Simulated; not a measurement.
# GeW2: one candidate of a structure search

The task: take a trial cell of GeW2 to zero force and stress.

Computed with an electronic-structure code (DFT PBE, scalar-relativistic, plane waves, PAW, unless a step's input says otherwise).

### 1 The starting structure

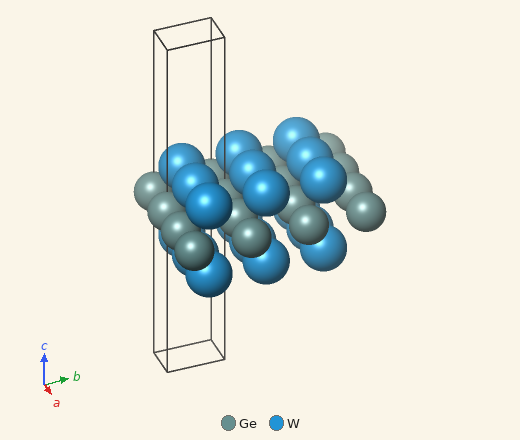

Start, viewed slightly off an axis; germanium teal, tungsten blue. 3×3×1 cells are drawn. Atoms on the faces are drawn again on the opposite ones.

As a file:

```cif
data_structure
_symmetry_space_group_name_H-M 'P-6m2'
_symmetry_Int_Tables_number 187
_cell_length_a 2.6520
_cell_length_b 2.6520
_cell_length_c 11.7950
_cell_angle_alpha 90.000
_cell_angle_beta 90.000
_cell_angle_gamma 120.000
_cell_volume 71.84
loop_
_atom_site_label
_atom_site_type_symbol
_atom_site_symmetry_multiplicity
_atom_site_Wyckoff_symbol
_atom_site_fract_x
_atom_site_fract_y
_atom_site_fract_z
_atom_site_occupancy
Ge1 Ge 1 b 0.00000 0.00000 0.50000 1
W1 W 2 i 0.66667 0.33333 0.60526 1
```

Recipe of the guess: species swapped into a database cell of NbS2 (P-6m2, No. 187), with Ge on the Nb sites and W on the S sites. Lengths come from tabulated atomic sizes and are only a guess.

### 2 A first look at the guess

Contents of input.yaml:

```yaml
crystal:
  lattice:
    - [2.65195176, 0.0, 0.0]
    - [-1.32597588, 2.29665759, 0.0]
    - [0.0, 0.0, 11.79503466]
  atoms:
    - { symbol: Ge, position: [0.0, 0.0, 0.5] }
    - { symbol: W, position: [0.66666667, 0.33333333, 0.60526001] }
    - { symbol: W, position: [0.66666667, 0.33333333, 0.39473999] }
basis:
  ecutwfc: 420
kpoints:
  mp_grid: { grid: [6, 6, 2] }
hamiltonian:
  xc: pbe
scf:
  occupations: { method: gaussian, width: 0.1 }
  lower_state_search: "off"
output:
  forces: true
  stress: true
  eigenvalues: true
```

The run is started by

```bash
dft run input.yaml --threads 1 --pin off --max-ram 2560MiB --backend cpu --events-out ev --progress --plain --runs-dir out
```

Output, shortened:

```text
[...]
SCF converged after 9 iterations
Free energy (F): -25039.698427 eV
[...]
E sigma→0 (E₀):  -25039.692538 eV
Entropy (-TS):   -0.011778 eV (-3.926 meV/atom)
Fermi energy:    10.810815 eV
[...]
--- Forces (eV/Å), atoms counted from 1 ---
  atom   1  Ge     0.00000000    -0.00000000    -0.00000000
  atom   2  W      0.00000000     0.00000000    32.87087396
  atom   3  W     -0.00000000    -0.00000000   -32.87087396
[...]
--- Stress (GPa, compression-positive) ---
      165.079351      -0.000000      -0.000000
        0.000000     165.079351       0.000000
       -0.000000       0.000000     182.030468
  P = ⅓ Tr σ = 170.7297 GPa (1707.297 kbar)
--- Band table (eV; the first three rows and the last of 14) ---
  k-point 0: bands = ["-62.7061", "-62.5446", "-28.7918", "-27.0944", "-26.5989", "-26.5989", "-26.4248", "-26.4248", "-16.0144", "-15.8779", "-15.8779", "-15.8578", "-15.8578", "-3.8892", "1.4478", "5.0661", "7.1247", "7.1247", "9.4999", "9.6841", "9.6841", "9.7304", "10.9548", [...]
[...]
```

Wall time 6.5 s (1 thread of Intel Xeon at 2.50GHz (Skylake/Cascade Lake), shared host); peak memory 0.33 GiB.

Read-out: pressure 170.7 GPa, largest force 32.87 eV/Å, gap on this mesh none (metal). A guess like this is first relaxed loosely on the coarse mesh.

(Part 1 of 3 ends here.)
